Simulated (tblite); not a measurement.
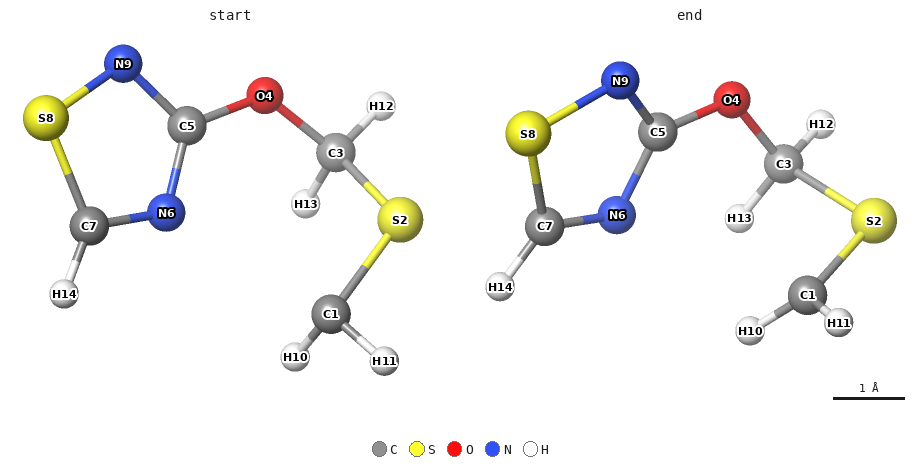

The structure of C4H5N2OS2 (multiplicity 2) before (left) and after (right) a relaxation, at one scale.

A ball-and-stick model, seen at a tilt.

All numbers below come from tblite, GFN2-xTB geometry optimisation, gas phase. 

> What changed between the two?

H14 moves most after the best rigid fit: 0.87 Å. Largest moves by element: H 0.87 Å, N 0.83 Å, S 0.57 Å, C 0.44 Å, O 0.21 Å. Near-neighbour distances that change, for instance: C1–S2 1.842 → 1.694 Å, S8–N9 1.552 → 1.628 Å, O4–C5 1.399 → 1.330 Å, S2–C3 1.778 → 1.846 Å. Among the angles between lasting bonds that change: H10–C1–H11 106.4° → 120.6°, C1–S2–C3 113.3° → 100.8°, S2–C1–H11 104.6° → 116.5°. Among other motions, torsion angles change about C3–O4 by about 25°. After 125 geometry steps the energy has fallen by 124.2 kJ/mol. Cost: 0.79 s on 1 thread of Arm Neoverse V2, on a shared host.
